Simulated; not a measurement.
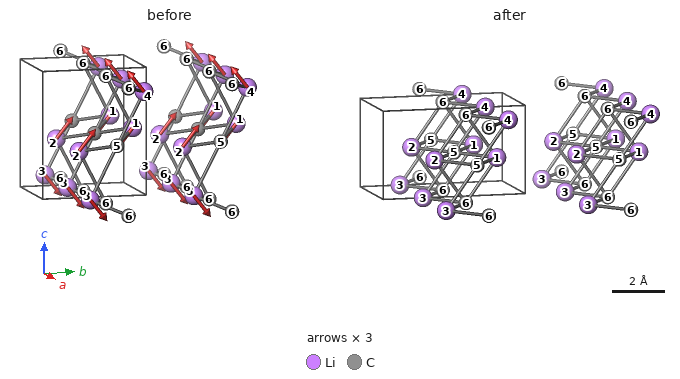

The structure of a crystal of Li₂C (built on the random type) (coarse preliminary run) before (left) and after (right) a relaxation, at one scale. The red arrows give the displacements (the part carried along by the change of the cell is left out), 3 times their true length.

Style: ball-and-stick. Shown: the cell of the calculation, repeated 2 × 2 × 1 with one cell outlined, slightly off an axis.

Case: random cell with space group Pmna (No. 53).

These are results of DFT PBE, scalar-relativistic, plane waves, PAW, not measurements. Settings: plane-wave cutoff 420 eV; k-point mesh 6 × 4 × 4; occupations gaussian; smearing width 0.1 eV; no spin polarisation; cell and atoms relaxed; force threshold 0.04 eV/Å; at most 70 steps.

### Describe what moved and what it gained.

Over 13 accepted moves (15 points after the start) the energy falls by 425 meV per atom. The largest force component goes from 0.4 to 0.0062 eV/Å. The pressure goes from 1.99 to 0.24 GPa. At 2 points the geometry stayed and the basis and grid were re-selected for the new cell (energy shift of 19.3 meV per atom at most each time). The largest moves relative to the cell, 0.37 Å, are those of Li1, Li2, Li3 and Li4. Li3 goes along [0 1 −2]. C stays in place. Cell: a 3.339 → 3.409 Å (+2.1 %), b 4.156 → 5.702 Å (+37.2 %), c 4.999 → 3.457 Å (−30.9 %). Volume −3.1 %. Among the contacts that change: Li1–Li4 3.728 → 2.428 Å, Li1–Li2 2.170 → 3.206 Å, Li1–C6 3.108 → 2.132 Å, Li1–C6 (another image) 2.344 → 2.131 Å. New near contacts form: Li1–C6 (3.11 → 2.13 Å), Li2–C6 (3.11 → 2.13 Å), Li3–C5 (3.11 → 2.13 Å), Li4–C5 (3.11 → 2.13 Å). Among the angles between lasting bonds that change: C5–Li2–C6 86.5° → 69.8°, Li1–C6–Li4 64.8° → 69.7°, Li1–C6–Li3 115.2° → 110.3°. The space group (tolerance 0.01 Å) goes from Pmna (No. 53) to Cmmm (No. 65).

Limits of the set-up: the k-point mesh may be coarse for a cell with partly filled bands.

Timing: the PBE cell relaxation behind this (6 atoms in its input) took 35 s on one thread of Intel Xeon Platinum 8488C (Sapphire Rapids), with a peak memory of 0.38 GiB. Command: `dft run input.yaml --threads 1 --pin off --max-ram 2560MiB --backend cpu --events-out ev --progress --plain --runs-dir out`. The host was shared, and the program was a development build.
